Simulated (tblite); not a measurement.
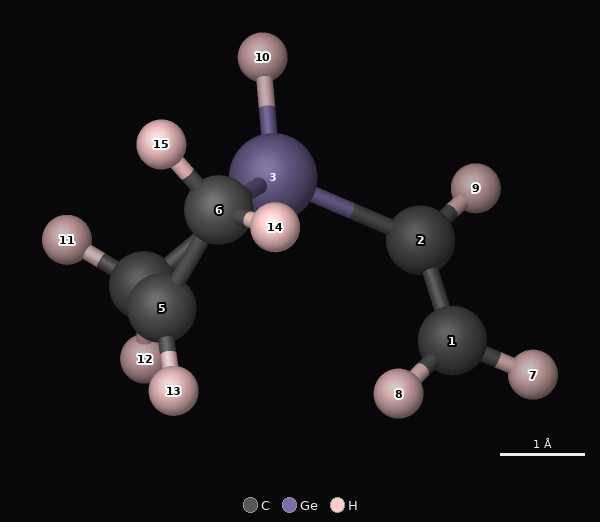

Fig. 1: The structure as given in the input (ball-and-stick view, seen at a tilt; atoms are numbered from 1 in the order of the input). Sticks mark near contacts.

# Frequency calculation, with input and output: C₅H₉Ge

C₅H₉Ge, multiplicity 2, SMILES C=[CH][GeH]1[CH2][CH][CH2]1, computed with GFN2-xTB harmonic vibrations, gas phase (tblite 0.8.0).

It belongs to a series of runs on one base structure; here: H removed from sp3 C.

The program's output
```
mode    cm-1     km/mol
  1     -41.8      0.08
  2      75.3      1.00
  3     122.9      1.14
  4     172.8      0.16
  5     281.7     11.00
  6     350.2      7.24
  7     397.0     34.61
  8     432.1     64.02
  9     435.3      1.61
 10     488.1      2.37
 11     505.4     88.36
 12     552.1    115.03
 13     630.0      4.82
 14     652.1     75.36
 15     754.1     53.03
 16     908.3     10.60
 17     955.5      4.64
 18     968.7     22.06
 19     978.8      7.00
 20    1013.5     22.29
 21    1069.0      2.35
 22    1070.2      5.73
 23    1106.4      0.15
 24    1162.5     16.66
 25    1226.4     14.40
 26    1264.1     11.31
 27    1396.5      1.04
 28    1427.7      2.30
 29    1434.1      2.17
 30    1521.8    838.69
 31    1652.2     15.83
 32    2894.7      4.96
 33    2898.0     65.97
 34    2970.1     24.54
 35    2970.7     58.78
 36    3034.7     30.40
 37    3061.8     38.59
 38    3088.1     38.34
 39    3090.6     74.74
```

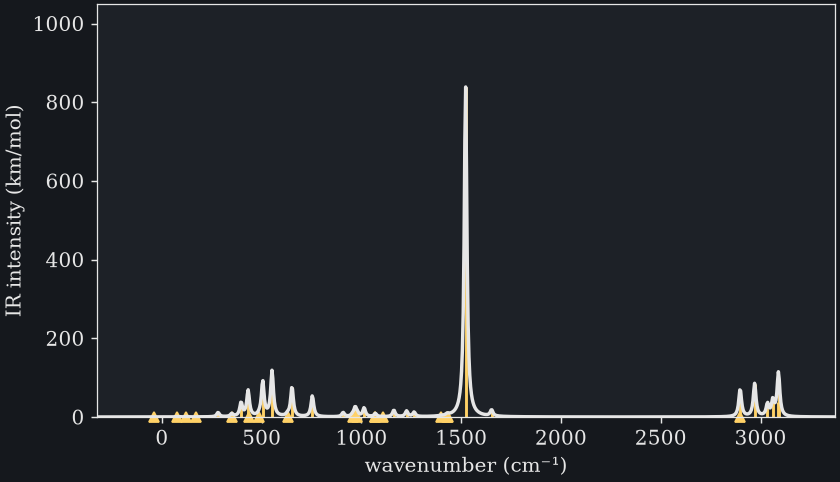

Fig. 2: Harmonic infrared spectrum, unscaled: sticks (degenerate modes added up, dark ones marked on the axis) with a Lorentzian envelope of 16 cm⁻¹ full width, scaled to the tallest stick; imaginary modes are drawn at negative wavenumbers. 39 modes from 42i to 3091 cm⁻¹, 1 imaginary beyond 8i (42i cm⁻¹): not a clean minimum; so soft a mode can be a shallow saddle, an incomplete relaxation or noise of the force constants. The strongest line is at 1522 cm⁻¹ (839 km/mol).

This output came from the following input.

Input
```
{"job": {"kind": "ir", "xc": "GFN2-xTB", "basis": "xTB"}, "charge": 0, "multiplicity": 2}
C      2.334927    -0.280405     0.188101
C      1.750746     0.437580    -0.754362
Ge    -0.211057     0.651312    -0.881603
C     -1.293731    -1.030370    -0.506860
C     -1.366573    -0.567987     0.898640
C     -1.172578     0.900432     0.894246
H      3.406772    -0.396569     0.254045
H      1.756629    -0.789593     0.943447
H      2.347727     0.940770    -1.502364
H     -0.564168     1.562242    -2.106159
H     -2.252410    -0.967070    -1.028040
H     -0.891675    -2.032082    -0.652076
H     -1.065810    -1.185965     1.727051
H     -0.683714     1.310729     1.776702
H     -2.099500     1.454964     0.727321
```

The first line tells a small driver script what to run in tblite; the rest is the geometry in Å.

Run as:
```bash
OMP_NUM_THREADS=1 python <driver script> task.json out
```

Key numbers

- outcome: converged
- total energy: −463.9552 eV
- zero-point energy: 70.0680 kcal/mol
- hardware: 1 CPU thread, shared host
- peak memory: 0.18 GiB

Time and hardware: the GFN2-xTB harmonic vibrations run behind this (15 atoms in its input) took 0.34 s of wall time on one thread of Arm Neoverse V2. The machine was shared with other jobs, which can slow a run.
